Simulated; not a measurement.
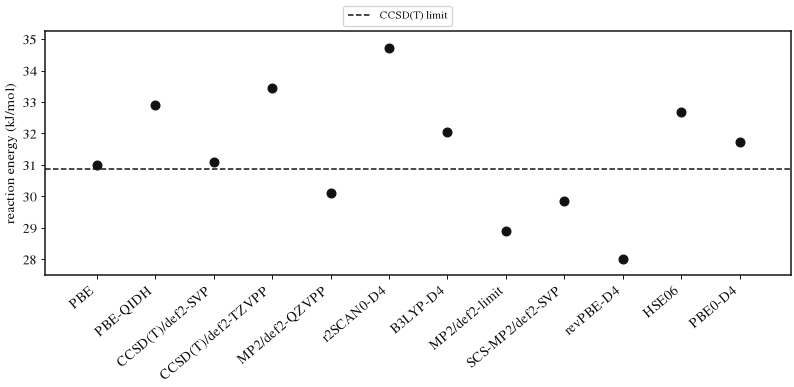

Electronic reaction energy of SnH₂BrF ([F][SnH2][Br]) + InNH₂BrF ([NH2][In]([F])[Br]) → SnH₂Br₂ ([Br][SnH2][Br]) + InNH₂F₂ ([NH2][In]([F])[F]) (SMILES in brackets) at several levels (functionals in def2-TZVPP unless a basis is named), isolated molecules at PBE0-D4 triple-zeta geometries, minima by their frequencies, no zero-point or thermal terms. The line is frozen-core CCSD(T) at the basis limit (MP2 extrapolated from triple and quadruple zeta, plus CCSD(T) less MP2 in a smaller set). PBE-QIDH holds a correlation term that converges slowly with the basis, so part of the distance to the limit is basis error. No dispersion term is added to PBE, PBE-QIDH and HSE06. The distance of CCSD(T)/def2-SVP, CCSD(T)/def2-TZVPP, MP2/def2-QZVPP and SCS-MP2/def2-SVP to the limit includes basis error. Core potentials past Kr.

Q: Which level comes closest to the line (CCSD(T) limit), and which misses most?

A: Closest PBE (31.0 kJ/mol), against 30.9 kJ/mol; farthest r2SCAN0-D4 (34.7 kJ/mol).

Q: Give the values.

A:
| level | kJ/mol | less CCSD(T) limit |
| --- | --- | --- |
| PBE | 31.0 | 0.1 |
| PBE-QIDH | 32.9 | 2.0 |
| CCSD(T)/def2-SVP | 31.1 | 0.2 |
| CCSD(T)/def2-TZVPP | 33.4 | 2.6 |
| MP2/def2-QZVPP | 30.1 | −0.8 |
| r2SCAN0-D4 | 34.7 | 3.8 |
| B3LYP-D4 | 32.0 | 1.2 |
| MP2/def2-limit | 28.9 | −2.0 |
| SCS-MP2/def2-SVP | 29.9 | −1.0 |
| revPBE-D4 | 28.0 | −2.8 |
| HSE06 | 32.7 | 1.8 |
| PBE0-D4 | 31.7 | 0.9 |
| CCSD(T) limit | 30.9 | 0.0 |

Known limits of this run: no scalar relativity up to krypton; outer-core shells are correlated without core-valence functions, which makes the correlated values less sure; spin-orbit coupling is left out, and with In and Sn it can shift these values.
